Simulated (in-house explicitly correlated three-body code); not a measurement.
Two electrons around a point charge Z = 100 (Fm⁹⁸⁺). Computed variationally in 260 exponentially correlated functions with an in-house code, non-relativistic, converged to about 10⁻⁸ of the energy. Wanted, and plotted below: the bound S and P states that converged, by term and principal number n, on a logarithmic scale of binding.

The ground state is bound by 134.4 keV. The n = 2 states drawn run, from the deepest, 2 ³S (33.50 keV), 2 ³P (33.40 keV), 2 ¹S (33.39 keV), 2 ¹P (33.31 keV). Exchange puts 2 ³S below 2 ¹S by 117.6 eV and 2 ³P below 2 ¹P by 90.6 eV. Quantum defects n − (Z − 1)/√(2 E(binding)): 2 ³S 0.005, 2 ³P 0.002, 2 ¹S 0.001, 2 ¹P −0.001.

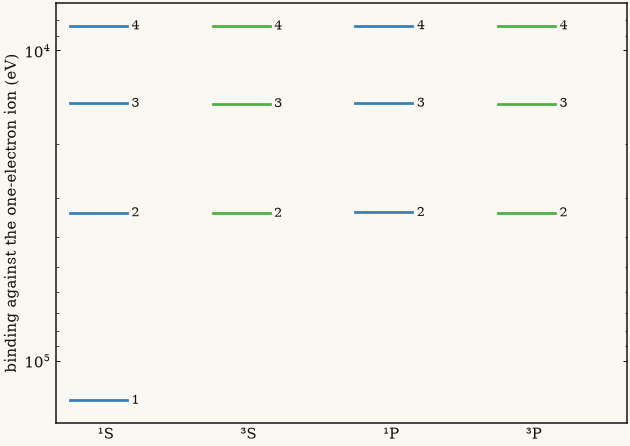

The run behind this needed 68 s of wall time on one thread of Arm Neoverse N1. The host was shared with other jobs.
